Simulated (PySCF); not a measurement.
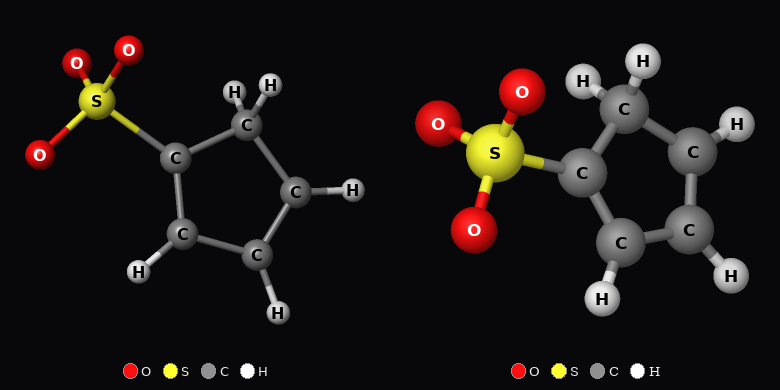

The same structure drawn twice, from different directions.

Charge −1, singlet.

> Give the formula.

C₅H₅O₃S⁻, 14 atoms: 5 carbon, 5 hydrogen, 3 oxygen and 1 sulfur.

> How many bonds of each kind are drawn?

5 C–C, 5 C–H, 3 O–S, 1 C–S.

More results for the same structure follow; atom numbers are the same in all pictures, views and colours differ. Computed geometry: PBE0-D3(BJ)/def2-SVP optimisation. No frequency run is at hand to confirm it as a minimum.

Shape

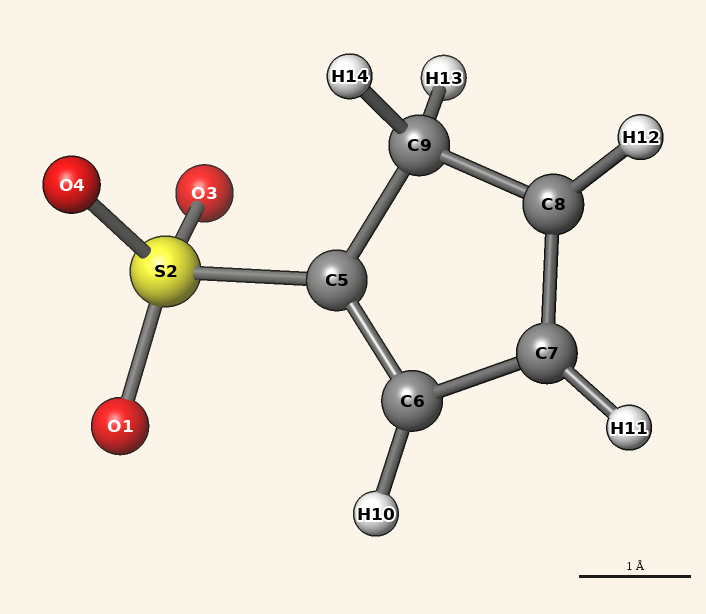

The atoms are numbered. No frequency run is at hand to confirm it as a minimum.

Give these bond angles: O1–S2–O3, S2–C5–C9, O3–S2–O4, O3–S2–C5, C5–C6–H10, C6–C5–C9, C6–C7–C8, C6–C7–H11, C7–C8–C9, C7–C8–H12, C8–C9–H14, C9–C8–H12.

| angle | degrees |
| --- | --- |
| O1–S2–O3 | 114.9 |
| S2–C5–C9 | 122.1 |
| O3–S2–O4 | 113.9 |
| O3–S2–C5 | 103.0 |
| C5–C6–H10 | 124.3 |
| C6–C5–C9 | 109.4 |
| C6–C7–C8 | 109.7 |
| C6–C7–H11 | 124.7 |
| C7–C8–C9 | 108.5 |
| C7–C8–H12 | 126.6 |
| C8–C9–H14 | 113.6 |
| C9–C8–H12 | 124.9 |

NMR shielding

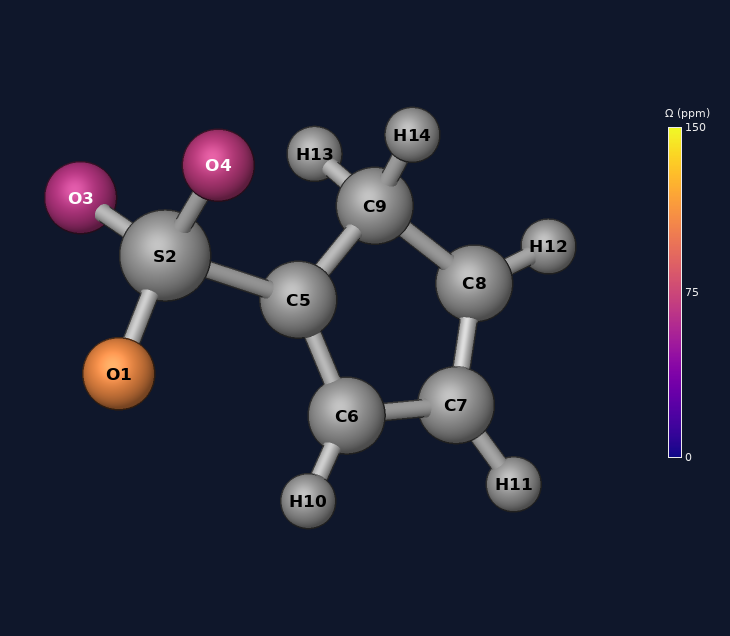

The O atoms are coloured by the span of their shielding tensor. No frequency run is at hand to confirm it as a minimum. Method: GIAO PBE0/pcSseg-1 NMR shielding, non-relativistic, IEF-PCM dichloromethane (PySCF 2.14.0). Principal shieldings σ11 ≤ σ22 ≤ σ33, span Ω = σ33 − σ11, skew κ = 3(σiso − σ22)/Ω.

> Which O atom has the most anisotropic shielding?

O1, with a span of 109 ppm.

Give the shielding tensors of the O atoms.

```csv
atom,σ11,σ22,σ33,σiso,Ω,κ
O1,82.8,87.0,191.9,120.6,109.1,0.92
O3,74.5,75.7,140.8,97.0,66.4,0.96
O4,74.2,75.7,143.3,97.7,69.2,0.96
```

Shieldings and span in ppm.

Bond orders

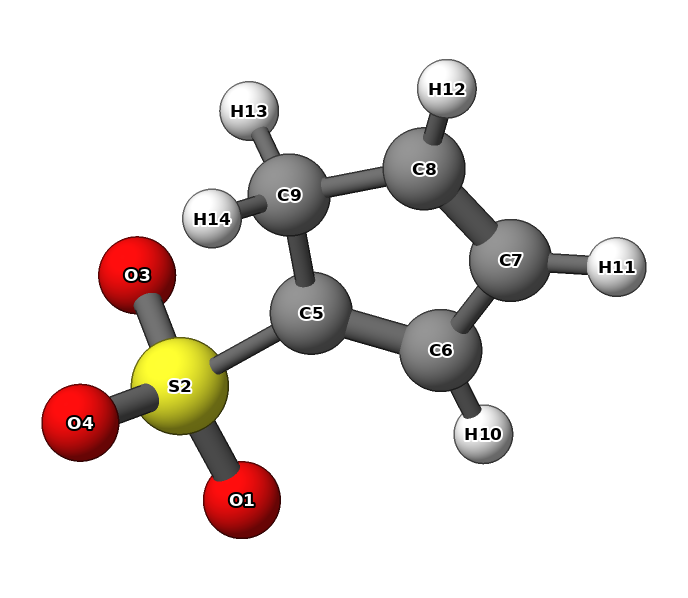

The thickness of each stick grows with its Mayer bond order. No frequency run is at hand to confirm it as a minimum. Level of theory: PBE0/pcSseg-1 in dichloromethane (IEF-PCM) (PySCF 2.14.0).

List the Mayer bond orders of O1–S2, S2–O3, S2–O4, S2–C5, C5–C6, C5–C9, C6–C7, C6–H10, C7–C8, C7–H11, C8–C9, C8–H12, C9–H13, C9–H14. Atoms whose distances differ by more than 0.02 Å in this geometry are listed apart.

```
  bond  Mayer order  length (Å)
 O1–S2         1.64       1.476
 S2–O3         1.63       1.480
 S2–O4         1.63       1.480
 S2–C5         0.89       1.784
 C5–C6         1.71       1.351
 C5–C9         1.01       1.493
 C6–C7         1.10       1.463
C6–H10         0.99       1.090
 C7–C8         1.76       1.354
C7–H11         0.98       1.094
 C8–C9         1.05       1.497
C8–H12         0.98       1.092
C9–H13         0.90       1.104
C9–H14         0.90       1.105
```

Charges

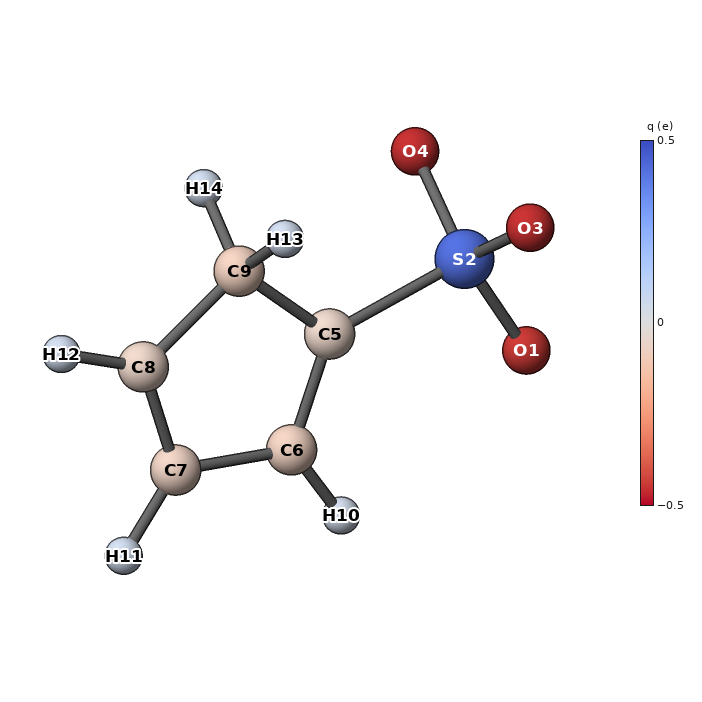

Atoms are coloured by their Hirshfeld charges. No frequency run is at hand to confirm it as a minimum. Properties computed with PBE0/pcSseg-1 in dichloromethane (IEF-PCM) (PySCF 2.14.0).

Give the Hirshfeld charges atom by atom.

```csv
atom,value (e)
O1,−0.44
S2,0.42
O3,−0.45
O4,−0.45
C5,−0.05
C6,−0.07
C7,−0.07
C8,−0.06
C9,−0.08
H10,0.04
H11,0.05
H12,0.05
H13,0.05
H14,0.05
```

Electronic properties

No frequency run is at hand to confirm it as a minimum. Properties computed with PBE0/pcSseg-1 in dichloromethane (IEF-PCM) (PySCF 2.14.0).

> Estimate the HOMO energy (Kohn–Sham orbital).

−6.00 eV.

> Give the HOMO–LUMO gap at this level.

5.58 eV.

Wall-clock times with 14 atoms in the input: PBE0/pcSseg-1 NMR shielding, 31 s; PBE0-D3(BJ)/def2-SVP geometry optimisation, 84 s. They ran on one thread of Intel Xeon Platinum 8488C. Each time covers all that its run computed. The hosts were shared, so the times are rough.
